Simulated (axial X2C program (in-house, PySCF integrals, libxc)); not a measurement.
VSi⁻: relativistic diatomic calculation

System: VSi⁻, single determinant with Ω = 1.
Method: PBE0, two-component X2C with atomic mean-field Coulomb and Gaunt terms, V dyall-acv3z, Si dyall-av3z (cores contracted) (axial X2C program (in-house, PySCF integrals, libxc)).

## The input
```
{"zs": [23, 14], "q": -1, "bas": ["dyall-acv3z", "dyall-av3z"], "levels": ["PBE0", "HF", "B97-3"], "cc": true, "r0": 2.5, "thr": -2.0, "nmax": 90, "npts": 10, "nst": 2, "ntry": 6}
```

The line is the task of a batch: nuclear charges, charge, bases, the levels to run, a first guess of the distance and further settings. This report covers PBE0 with spin-orbit coupling. The log is that of the reference distance 2.356 Å, started from orbitals converged before.

Hardware: 1 thread of Arm Neoverse N1, 98 GiB of memory available, shared host.

Launched within a batch (the task file carries these settings):
```bash
python <driver script> task.json out
```

## Output
```
two-component X2C + atomic mean field  PBE0
basis functions 187  fitting functions 1025  grid points 5079
iter        total energy     max residual
   1      -1238.740132426     2.07e-05
   2      -1238.740132429     5.20e-06
converged
one-electron -1856.44489401  Coulomb 612.09189143  exact exchange -16.26421816  xc functional -50.18493092  nuclear repulsion 72.32388027  atomic mean-field constant -0.26186104
```

## The points of the curve

```tsv
R (Å)	E (hartree)	dipole (D; origin at the first atom, positive when the second is positive)	highest filled (eV)	lowest empty (eV)
2.215	−1238.737605	−7.40	−0.21	1.69
2.285	−1238.739627	−7.73	−0.19	1.68
2.356	−1238.740132	−8.03	−0.18	1.68
2.438	−1238.739297	−8.34	−0.17	1.68
2.521	−1238.737360	−8.62	−0.16	1.68
```

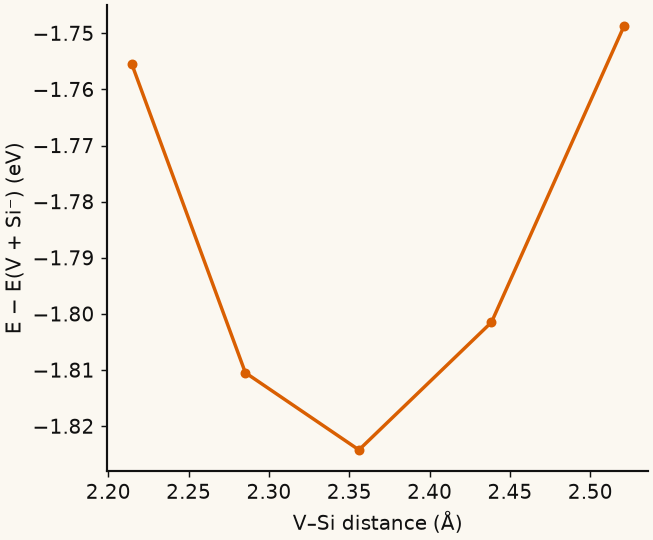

**Figure 1.** Energy at 5 bond lengths, for one set of occupations held fixed; the line joins the points. A polynomial of degree 3 through 5 points gives rₑ = 2.349 Å, ωₑ = 309.9 cm⁻¹ and Bₑ = 0.1692 cm⁻¹. The minimum lies 1.82 eV below V + Si⁻, each computed as one determinant at the same level.

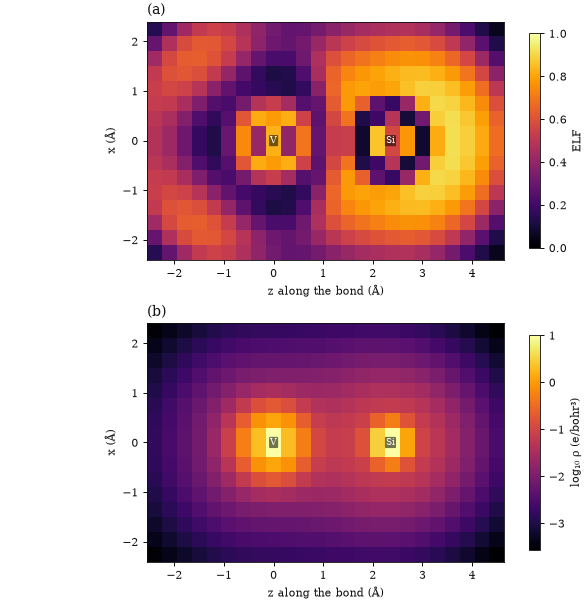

**Figure 2.** (a) electron localisation function; (b) electron density on a logarithmic scale, in a plane that holds the axis, at 2.36 Å, on points 0.3 Å apart (one half computed, the other mirrored); the structure near the nuclei is finer than these points.

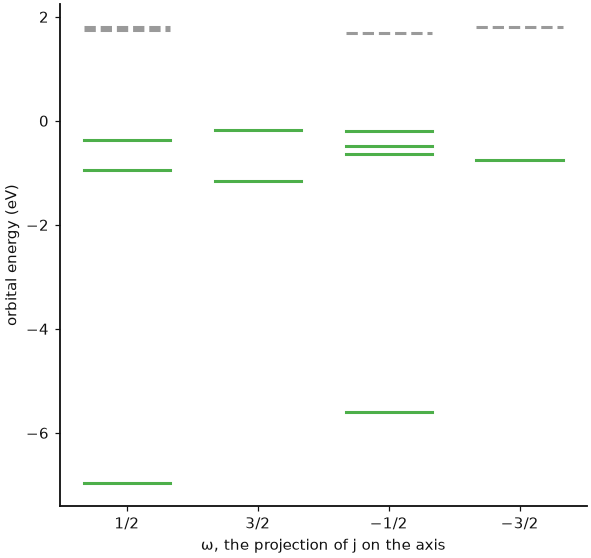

**Figure 3.** Orbital energies near the frontier at 2.36 Å, filled (solid) and empty (dashed). The highest filled spinor (3/2; 68 % Si p, 15 % V d) lies at −0.18 eV, the lowest empty one (−1/2; 76 % V p, 19 % V s) at 1.68 eV.

## Results in brief

- outcome: converged
- bond length rₑ: 2.349 Å
- ωₑ: 309.9 cm⁻¹
- energy at the minimum: −1238.74014 hartree
- depth below the fragments: 1.82 eV
- wall time: 17 s
- peak memory: 0.65 GiB

## Remarks

Caveats: 5 of the 10 points asked for were kept.
